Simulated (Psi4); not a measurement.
# AlSi2H5O (SMILES [SiH3][Al]1[O][SiH2]1): a chain of runs, part 3 of 3

Psi4 1.11. Earlier steps stand in the parts before.

### Step 5. The doublet anion: a single-point energy at UMP2/def2-SVPD (density fitting, density fitting for correlation) (run 4)

The input, job.py:

```python
import psi4

psi4.set_memory('1600 MB')
psi4.set_num_threads(1)
psi4.set_output_file('output.dat', False)

molecule = psi4.geometry("""
-1 2
Si
Al 1 2.459584
O 2 1.782878 1 132.16614
Si 3 1.750893 2 81.68103 1 179.72986
H 1 1.485827 2 109.45778 3 124.17651
H 1 1.485994 5 108.50339 2 -119.2227
H 1 1.484562 5 109.30725 6 -119.11212
H 4 1.485343 3 113.34885 2 118.39693
H 4 1.485346 8 107.72737 3 -126.24485
symmetry c1
""")

psi4.set_options({
    'basis': 'def2-SVPD',
    'reference': 'uhf',
    'num_frozen_docc': 16,
})

e = psi4.energy('mp2')
print(f'mp2 energy: {e:.10f} Eh')
```

The run is started by

```sh
$ python job.py
```

output.dat, cut to the lines that bear on the results:

```text
[...]
  Running in c1 symmetry.
[...]
  Nuclear repulsion =  231.731549492351974
[...]
  Multiplicity = 2
[...]
  Nalpha       = 28
  Nbeta        = 27
[...]
    Number of basis functions: 135
[...]
   @DF-UHF iter   1:  -897.03525073054925   -8.36969e-01   4.52560e-03 ADIIS/DIIS
[...]
   @DF-UHF iter  19:  -897.25126429400905   -5.70708e-11   8.64956e-09 DIIS
[...]
   @S^2 Observed:                8.224616079E-01
[...]
  @DF-UHF Final Energy:  -897.25126429400905
   => Energetics <=
    Nuclear Repulsion Energy =            231.7315494923519736
    One-Electron Energy =               -1716.8983127259853063
    Two-Electron Energy =                 587.9154989396243991
    Total Energy =                       -897.2512642940090473
  UHF NO Occupations:
  HONO-2 :   26  A 1.9964270
  HONO-1 :   27  A 1.9676098
[...]
```

The script printed:

```text
mp2 energy: -897.7280165010 Eh
```

Run time: 6 s. Hardware: 1 thread of Intel Xeon Platinum 8259CL at 2.50GHz (Skylake/Cascade Lake), shared host; peak memory 0.27 GiB.

### Step 6. The doublet anion: a geometry optimisation at UMP2/def2-SVPD (density fitting, density fitting for correlation) (run 5)

The input, job.dat:

```
memory 1.6 GB

molecule m {
  -1 2
  Si    -0.669025     1.759175    -1.314225
  Al    -0.070390    -0.104429     0.175127
  O      1.349153    -1.181543     0.233250
  Si     0.470826    -1.846348     1.594207
  H     -1.994832     1.494102    -1.930386
  H     -0.759660     3.012608    -0.521212
  H      0.344974     1.928434    -2.385244
  H      0.095495    -3.272007     1.412918
  H      1.204120    -1.731807     2.880835
  symmetry c1
}

set {
  reference       uhf
  geom_maxiter    50
  num_frozen_docc 16
}

opt("mp2/def2-SVPD")
```

The run is started by

```sh
$ psi4 -n 1 job.dat job.out
```

job.out:

```text
Psi4 1.11 release

gradient() will perform analytic gradient computation.
    For method 'MP2', SCF Algorithm Type (re)set to DISK_DF.

   => Loading Basis Set <=

    Name: DEF2-SVPD
    Role: ORBITAL
    Keyword: BASIS

         ---------------------------------------------------------
                                   SCF
                              UHF Reference
                        1 Threads,   1525 MiB Core
         ---------------------------------------------------------

  ==> Geometry <==

    Molecular point group: c1
    Full point group: C1

    Geometry (in Angstrom), charge = -1, multiplicity = 2:

       Center              X                  Y                   Z               Mass
    ------------   -----------------  -----------------  -----------------  -----------------
         SI          -0.794223046049     1.977629949724    -1.465632069177    27.976926534650
         AL          -0.195588046049     0.114025949724     0.023719930823    26.981538530000
         O            1.223954953951    -0.963088050276     0.081842930823    15.994914619570
[... 5 lines of this table left out ...]
         H            1.078921953951    -1.513352050276     2.729427930823     1.007825032230

  Running in c1 symmetry.

  Rotational constants: A =      0.53196  B =      0.04277  C =      0.04070 [cm^-1]
  Rotational constants: A =  15947.72370  B =   1282.30243  C =   1220.29956 [MHz]
  Nuclear repulsion =  231.731523323714868

  Charge       = -1
  Multiplicity = 2
  Electrons    = 55
  Nalpha       = 28
  Nbeta        = 27

  ==> Algorithm <==

  SCF Algorithm Type is DISK_DF.
  DIIS enabled.
  MOM disabled.
  Fractional occupation disabled.
  Guess Type is SAD.
  Energy threshold   = 1.00e-10
  Density threshold  = 1.00e-10
  Integral threshold = 1.00e-12

  ==> Primary Basis <==

  Basis Set: DEF2-SVPD
    Blend: DEF2-SVPD
    Number of shells: 59
    Number of basis functions: 135
    Number of Cartesian functions: 143
    Spherical Harmonics?: true
    Max angular momentum: 2

   => Loading Basis Set <=

    Name: (DEF2-SVPD AUX)
    Role: JKFIT
    Keyword: DF_BASIS_SCF

  ==> Integral Setup <==

  ==> DiskDFJK: Density-Fitted J/K Matrices <==

    J tasked:                  Yes
    K tasked:                  Yes
    wK tasked:                  No
    Integrals threads:           1
    Memory [MiB]:             1144
    Algorithm:                Core
    Integral Cache:           SAVE
    Schwarz Cutoff:          1E-12
    Fitting Condition:       1E-10

   => Auxiliary Basis Set <=

  Basis Set: (DEF2-SVPD AUX)
    Blend: DEF2-UNIVERSAL-JKFIT
    Number of shells: 169
    Number of basis functions: 551
    Number of Cartesian functions: 658
    Spherical Harmonics?: true
    Max angular momentum: 4

  Minimum eigenvalue in the overlap matrix is 3.0528769808E-04.
  Reciprocal condition number of the overlap matrix is 3.9893887233E-05.
    Using symmetric orthogonalization.

  ==> Pre-Iterations <==

  SCF Guess: Superposition of Atomic Densities via on-the-fly atomic UHF (no occupation information).

   -------------------------
    Irrep   Nso     Nmo
   -------------------------
     A        135     135
   -------------------------
    Total     135     135
   -------------------------

  ==> Iterations <==

                           Total Energy        Delta E     RMS |[F,P]|

   @DF-UHF iter SAD:  -896.19828204220141   -8.96198e+02   0.00000e+00
   @DF-UHF iter   1:  -897.03525073694050   -8.36969e-01   4.52560e-03 DIIS/ADIIS
   @DF-UHF iter   2:  -897.10818963750523   -7.29389e-02   4.23695e-03 DIIS/ADIIS
   @DF-UHF iter   3:  -897.24571272908202   -1.37523e-01   4.01450e-04 DIIS/ADIIS
   @DF-UHF iter   4:  -897.24993451658020   -4.22179e-03   1.23203e-04 DIIS/ADIIS
[... 1 line left out ...]
   @DF-UHF iter   6:  -897.25091207805417   -2.76492e-04   3.82921e-05 DIIS
[... 10 lines left out ...]
   @DF-UHF iter  17:  -897.25126427247028   -3.54703e-10   2.62559e-08 DIIS
[... 10 lines left out ...]
   @DF-UHF iter  28:  -897.25126427271766   -1.13687e-13   1.11878e-10 DIIS
[... 59 lines left out ...]
    One-Electron Energy =               -1716.8982609534177755
[... 131 lines left out ...]
  PCG_CONVERGENCE               => (empty)
[... 168 lines left out ...]
	Measures of convergence in internal coordinates in au.
[... 118 lines left out ...]
   @DF-UHF iter   7:  -897.25680803360490   -1.20009e-05   4.39539e-06 DIIS
[... 10 lines left out ...]
   @DF-UHF iter  18:  -897.25681777286798   -4.09273e-11   1.23234e-08 DIIS
[... 10 lines left out ...]
  Energy and wave function converged.
[... 23 lines left out ...]
    Total Energy =                       -897.2568177729107219
[... 153 lines left out ...]
  R_CONVERGENCE                 => (empty)
[... 212 lines left out ...]
   @DF-UHF iter   2:  -897.25888942481322   -1.38191e-03   9.33557e-05 DIIS
[... 10 lines left out ...]
   @DF-UHF iter  13:  -897.26057701746618   -4.17599e-08   2.53746e-07 DIIS
[... 10 lines left out ...]
   @DF-UHF iter  24:  -897.26057702917092   -9.09495e-13   7.28039e-10 DIIS
[... 20 lines left out ...]
  @DF-UHF Final Energy:  -897.26057702917217
[... 103 lines left out ...]
  MAX_MOGRAD_CONVERGENCE        => (empty)
[... 111 lines left out ...]
	DF-MP2 Total Energy (a.u.)         :  -897.73994459862126
[... 170 lines left out ...]
   @DF-UHF iter   5:  -897.26752585178792   -8.65722e-05   1.71095e-05 DIIS
[... 10 lines left out ...]
   @DF-UHF iter  16:  -897.26760644444460   -8.01492e-11   1.44333e-08 DIIS
[... 10 lines left out ...]
  Energy and wave function converged.
[... 23 lines left out ...]
    Total Energy =                       -897.2676064444735857
[... 153 lines left out ...]
  R_CONVERGENCE                 => (empty)
[... 151 lines left out ...]
	  Convergence Criteria     1.00e-06 *    3.00e-04 *             o    1.20e-03 *             o
[... 82 lines left out ...]
   @DF-UHF iter   9:  -897.20868518317991   -9.82880e-06   4.57321e-06 DIIS
[... 10 lines left out ...]
   @DF-UHF iter  20:  -897.20869107971089    0.00000e+00   1.08858e-09 DIIS
[... 14 lines left out ...]
    Final Occupation by Irrep:
[... 108 lines left out ...]
  LS_THC_WEIGHTS_TOLERANCE      => (empty)
[... 111 lines left out ...]
	DF-SCS(N)-MP2 Total Energy (a.u.)  :  -897.39679797914721
[... 176 lines left out ...]
   @DF-UHF iter   4:  -897.24665052269188   -8.19970e-06   9.34130e-06 DIIS
[... 10 lines left out ...]
   @DF-UHF iter  15:  -897.24665872056562   -2.51248e-11   7.36969e-09 DIIS
[... 13 lines left out ...]
   @S   Expected:                5.000000000E-01
[... 49 lines left out ...]
  E_CONVERGENCE                 => 1e-08           !
[... 127 lines left out ...]
	DF-SOS-MP2 Total Energy (a.u.)     :  -897.76939027628521
[... 176 lines left out ...]
   @DF-UHF iter   3:  -897.28725297274377   -5.55271e-07   1.85350e-06 DIIS
[... 10 lines left out ...]
   @DF-UHF iter  14:  -897.28725312339225    1.13687e-13   1.02206e-09 DIIS
[... 14 lines left out ...]
    Final Occupation by Irrep:
[... 108 lines left out ...]
  LS_THC_WEIGHTS_TOLERANCE      => (empty)
[... 111 lines left out ...]
	DF-SCS(N)-MP2 Total Energy (a.u.)  :  -897.47211552124656
[... 176 lines left out ...]
   @DF-UHF iter   4:  -897.28726576616600   -2.36664e-08   4.17993e-07 DIIS
[... 10 lines left out ...]
   @DF-UHF iter  15:  -897.28726577365853   -4.54747e-13   2.06749e-10 DIIS
[... 23 lines left out ...]
    Nuclear Repulsion Energy =            232.4261584813474997
[... 101 lines left out ...]
  MBIS_D_CONVERGENCE            => (empty)
[... 197 lines left out ...]
	                                 ==> Convergence Check <==
[... 88 lines left out ...]
   @DF-UHF iter   6:  -897.28727422683619   -1.88618e-09   6.86456e-08 DIIS
[... 10 lines left out ...]
  Energy and wave function converged.
[... 59 lines left out ...]
    Total Energy =                       -897.2872742278832447
[... 153 lines left out ...]
  R_CONVERGENCE                 => (empty)
[... 15 lines left out ...]
	Warning: cc_lambda option is changed to TRUE
	For this residual convergence, default PCG convergence is:     1.00e-07
	For this energy convergence, default residual convergence is:     3.16e-07

 ==============================================================================
 ==============================================================================
 ==============================================================================

                       DF-MP2

 ==============================================================================
 ==============================================================================
 ==============================================================================

	MO spaces...

	 FC   AOCC   BOCC  AVIR   BVIR   FV
	------------------------------------------
	 16    12    11   107    108     0
	Reading DF integrals from disk ...
	Number of basis functions in the DF-HF basis: 551
	Number of basis functions in the DF-CC basis: 413

	Minimum required memory for amplitudes:     37.73 MB

	Computing DF-MP2 energy using SCF MOs (Canonical DF-MP2)...
	=======================================================================
	Nuclear Repulsion Energy (a.u.)    :   232.42347923671366
	DF-HF Energy (a.u.)                :  -897.28727422788324
	REF Energy (a.u.)                  :  -897.28727422788324
	Alpha-Alpha Contribution (a.u.)    :    -0.05478807903720
	Alpha-Beta Contribution (a.u.)     :    -0.37087259543894
	Beta-Beta Contribution (a.u.)      :    -0.05023937878937
	Scaled_SS Correlation Energy (a.u.):    -0.03500915260886
	Scaled_OS Correlation Energy (a.u.):    -0.44504711452672
	DF-SCS-MP2 Total Energy (a.u.)     :  -897.76733049501877
	DF-SOS-MP2 Total Energy (a.u.)     :  -897.76940860195384
	DF-SCS(N)-MP2 Total Energy (a.u.)  :  -897.47212255365798
	DF-MP2 Correlation Energy (a.u.)   :    -0.47590005326551
	DF-MP2 Total Energy (a.u.)         :  -897.76317428114874
	=======================================================================

	Computing unrelaxed response density matrices...

	Forming independent-pairs...
	Number of alpha independent-pairs:2996
	Number of beta independent-pairs :2916
	Computing the generalized Fock matrix (GFM)...
	Computing the orbital gradient...
	Forming effective orbital gradient...
	Solving orbital Z-vector equations...

	            PCG Solver
	   ------------------------------
	Iter     RMS Z Vector        RMS Residual
	----    ---------------    ---------------
	  1         3.94e-04         4.56e-04
	  2         3.33e-04         9.36e-05
	  3         1.34e-04         5.11e-05
[... 9 lines of this table left out ...]
	 13         7.95e-08         4.06e-08

	Computing the relaxed PDMs and GFM...

	total time  =          9 seconds =       0.15 minutes

	Forming Gamma^tilde...
	Backtransforming OPDM, TPDM, and GFM to the AO basis...

	total time  =          3 seconds =       0.05 minutes
    Molecular point group: c1
    Full point group: C1

    Geometry (in Bohr), charge = -1, multiplicity = 2:

       Center              X                  Y                   Z
    ------------   -----------------  -----------------  -----------------
         SI          -1.236292633643     3.783587791844    -2.046730763482
         AL          -0.434400643481    -0.821376935131    -1.249343637378
         O            2.465984337163    -1.564788230150     0.513793914671
[... 5 lines of this table left out ...]
         H            0.954162209643    -1.022126628775     5.299867588973

  -Total gradient:
     Atom            X                  Y                   Z
    ------   -----------------  -----------------  -----------------
       1       -0.000040905957    -0.000034254796     0.000035134183
       2        0.000027544449     0.000044356082    -0.000008290405
       3       -0.000049354060    -0.000008409336     0.000022718910
[... 5 lines of this table left out ...]
       9        0.000004225238     0.000007004772    -0.000007322126

    			-----------------------------------------

    			 OPTKING 3.0: for geometry optimizations

    			        with contributions from

    			-----------------------------------------

	                            ===> Fragment 1 <==

	 Z (Atomic Numbers)          Masses                          Geom
	      14.000000            27.976927         -1.23629263  3.78358779 -2.04673076
	      13.000000            26.981539         -0.43440064 -0.82137694 -1.24934364
	       8.000000            15.994915          2.46598434 -1.56478823  0.51379391
[... 5 lines of this table left out ...]
	       1.000000             1.007825          0.95416221 -1.02212663  5.29986759

	 - Coordinate -           - BOHR/RAD -       - ANG/DEG -
	 R(1,2)           =         4.741788           2.509246
	 R(1,5)           =         2.840272           1.503007
	 R(1,6)           =         2.840664           1.503215
[... 35 lines of this table left out ...]
	 D(4,2,1,7)       =         2.355984         134.987958

	        --- Internal Coordinate Step in ANG or DEG, aJ/ANG or AJ/DEG ---
	-------------------------------------------------------------------------------
	           Coordinate      Previous         Force          Change          New
	           ----------      --------        ------          ------        ------
	               R(1,2)       2.50925        0.00028        0.00016       2.50941
	               R(1,5)       1.50301        0.00013       -0.00002       1.50299
	               R(1,6)       1.50321       -0.00003       -0.00001       1.50321
[... 35 lines of this table left out ...]
	           D(4,2,1,7)     134.98796        0.00000        0.03181     135.01977
	-------------------------------------------------------------------------------

	                                 ==> Convergence Check <==

	Measures of convergence in internal coordinates in au.

	Criteria marked as inactive (o), active & met (*), and active & unmet ( ).

	----------------------------------------------------------------------------------------------
	   Step    Total Energy     Delta E     Max Force     RMS Force      Max Disp      RMS Disp
	----------------------------------------------------------------------------------------------
	  Convergence Criteria     1.00e-06 *    3.00e-04 *             o    1.20e-03 *             o
	----------------------------------------------------------------------------------------------
	    17    -897.76317428   -4.68e-07 *    3.69e-05 *    1.62e-05 o    9.95e-04 *    3.80e-04 o  ~
	----------------------------------------------------------------------------------------------

Next Geometry in Ang
	Fragment 1 (Ang)

	   Si  -0.6540883986   2.0021792774  -1.0835114224
	   Al  -0.2296137656  -0.4347345892  -0.6611290517
	    O   1.3051356556  -0.8275924665   0.2723892653
[... 5 lines of this table left out ...]
	    H   0.5046112890  -0.5412902080   2.8052009266

    Final optimized geometry and variables:
    Molecular point group: c1
    Full point group: C1

    Geometry (in Angstrom), charge = -1, multiplicity = 2:

    SI          -0.654217887443     2.002188434013    -1.083083276412
    AL          -0.229874920830    -0.434653955441    -0.661124181196
    O            1.304942713096    -0.828050270920     0.271888030625
[... 5 lines of this table left out ...]
    H            0.504920896625    -0.540886118367     2.804569147653

    Psi4 run time: 0:06:57.79

[set-up sections that repeat, and orbital energies of the middle runs, are left out above]
```

The script printed:

```text
Optimizer: Optimization complete!
```

Wall time 7 min (1 thread of Intel Xeon Platinum 8259CL at 2.50GHz (Skylake/Cascade Lake), shared host); peak memory 0.77 GiB.

Steps, from the record of the run:

| step | energy from the first frame kept (eV) | largest force (eV/Å) |
| --- | --- | --- |
| 0 | 0.0000 | 1.5339 |
| 1 | -0.1807 | 0.6905 |
| 2 | -0.3246 | 1.1297 |
| 3 | -0.4869 | 1.1651 |
| 4 | 0.9909 | 10.2882 |
| 5 | 0.0270 | 5.6148 |
| 6 | -0.7034 | 1.4923 |
| 7 | -0.7648 | 0.9439 |
| 8 | -0.7888 | 0.7805 |
| 9 | -0.8158 | 0.8153 |
| 10 | -0.8434 | 0.8253 |
| 11 | -0.8718 | 0.6688 |
| 12 | -0.9175 | 0.5426 |
| 13 | -0.9479 | 0.3255 |
| 14 | -0.9553 | 0.0909 |
| 15 | -0.9564 | 0.0246 |
| 16 | -0.9566 | 0.0195 |
| 17 | -0.9567 | 0.0095 |
| 18 | -0.9567 | 0.0037 |

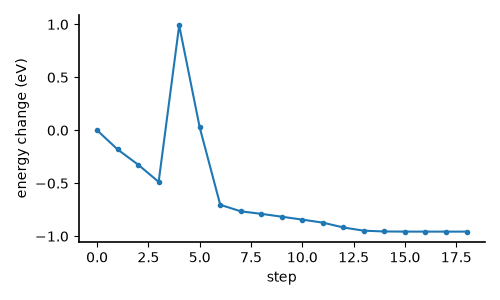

Energy along the run.

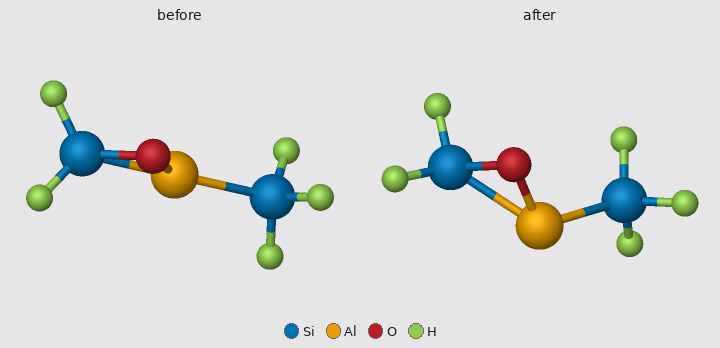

Before and after, at one scale.

After the run. Bond lengths: Si1–Al2 2.509 Å, Al2–O3 1.839 Å, Al2–Si4 2.379 Å, O3–Si4 1.742 Å, Si1–H5 1.503 Å, Si1–H6 1.503 Å, Si1–H7 1.504 Å, Si4–H8 1.508 Å, Si4–H9 1.508 Å. Some angles: Si1–Al2–O3 115.7°, Si1–Al2–Si4 121.8°, O3–Al2–Si4 46.6°, Al2–O3–Si4 83.2°, Al2–Si4–O3 50.1°, Al2–Si1–H5 112.6°, Al2–Si1–H6 117.8°, Al2–Si1–H7 113.6°, Al2–Si4–H8 127.7°, Al2–Si4–H9 130.2°.

### Step 7. Results

What follows sums up all 3 parts.

| quantity | value |
| --- | --- |
| run 1, MP2/def2-SVPD: total energy at the end | -897.72621 Eh |
| run 1, MP2/def2-SVPD: correlation energy (16 core orbitals frozen) | -464.9 mEh |
| doublet cation, run 2: total energy | -897.43107 Eh |
| doublet cation, run 2: HOMO energy (Hartree–Fock orbitals) (highest over α and β) | -15.59 eV |
| doublet cation, run 2: LUMO energy (Hartree–Fock orbitals) (lowest over α and β) | -6.27 eV |
| doublet cation, run 2: correlation energy (16 core orbitals frozen) | -438.0 mEh |
| doublet cation, run 2: ⟨S²⟩ of the reference determinant | 0.772 |
| doublet cation, run 3: total energy at the end | -897.46270 Eh |
| doublet cation, run 3: HOMO energy (Hartree–Fock orbitals) (highest over α and β) | -13.48 eV |
| doublet cation, run 3: LUMO energy (Hartree–Fock orbitals) (lowest over α and β) | -4.46 eV |
| doublet cation, run 3: correlation energy (16 core orbitals frozen) | -429.9 mEh |
| doublet cation, run 3: ⟨S²⟩ of the reference determinant | 0.757 |
| doublet anion, run 4: total energy | -897.72802 Eh |
| doublet anion, run 4: HOMO energy (Hartree–Fock orbitals) (highest over α and β) | -0.47 eV |
| doublet anion, run 4: LUMO energy (Hartree–Fock orbitals) (lowest over α and β) | 4.76 eV |
| doublet anion, run 4: correlation energy (16 core orbitals frozen) | -476.8 mEh |
| doublet anion, run 4: ⟨S²⟩ of the reference determinant | 0.822 |
| doublet anion, run 5: total energy at the end | -897.76317 Eh |
| doublet anion, run 5: HOMO energy (Hartree–Fock orbitals) (highest over α and β) | -2.56 eV |
| doublet anion, run 5: LUMO energy (Hartree–Fock orbitals) (lowest over α and β) | 4.70 eV |
| doublet anion, run 5: correlation energy (16 core orbitals frozen) | -475.9 mEh |
| doublet anion, run 5: ⟨S²⟩ of the reference determinant | 0.760 |
| adiabatic electron affinity (to the doublet anion, no zero-point term) | 1.006 eV |
| adiabatic ionisation energy (to the doublet cation, no zero-point term) | 7.171 eV |

**Reading.** The adiabatic electron affinity (to the doublet anion, no zero-point term) is 1.01 eV (97 kJ/mol). The adiabatic ionisation energy (to the doublet cation, no zero-point term) is 7.17 eV (692 kJ/mol). The optimisation (run 1, MP2/def2-SVPD) took 20 steps and changed the energy by -0.064 eV. The optimisation (doublet cation, run 3) took 13 steps and changed the energy by -0.861 eV. The optimisation (doublet anion, run 5) took 19 steps and changed the energy by -0.957 eV.
